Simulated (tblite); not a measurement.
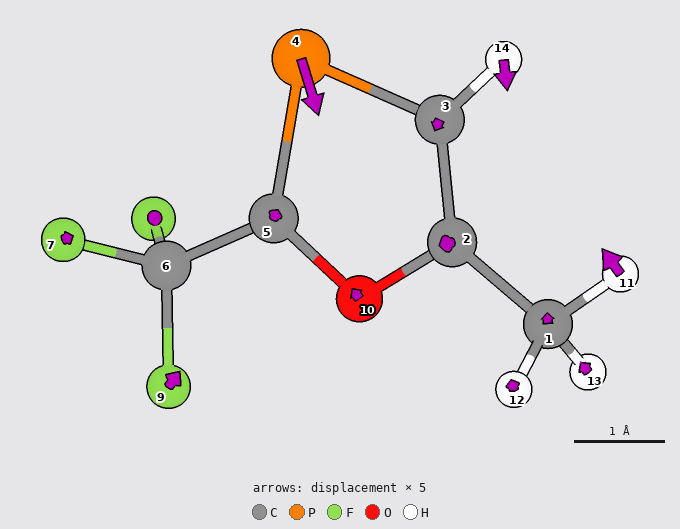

A relaxation of C₅H₄F₃OP. The starting structure is drawn; purple arrows show the displacements, magnified 5 times. The two geometries are superimposed by the best rigid fit.

The picture is a ball-and-stick view, seen at a tilt.

Theory: GFN2-xTB geometry optimisation, gas phase (tblite 0.8.0). 

**Which element moves most?**

Phosphorus: up to 0.14 Å, against 0.07 Å for hydrogen.

**What happened in the run?**

The energy falls by 50.7 kJ/mol in 23 geometry steps. The P atom moves most after the best rigid fit: 0.14 Å. Largest moves by element: P 0.14 Å, H 0.07 Å, F 0.05 Å, C 0.04 Å, O 0.03 Å. Among the contacts that change: C–P 1.860 → 1.716 Å, C–P 1.846 → 1.763 Å, C–O 1.372 → 1.336 Å, C–F 1.364 → 1.336 Å. Among the angles between lasting bonds that change: P–C–H 119.3° → 124.5°, C–P–C 82.1° → 86.6°, C–C–P 115.6° → 111.8°.
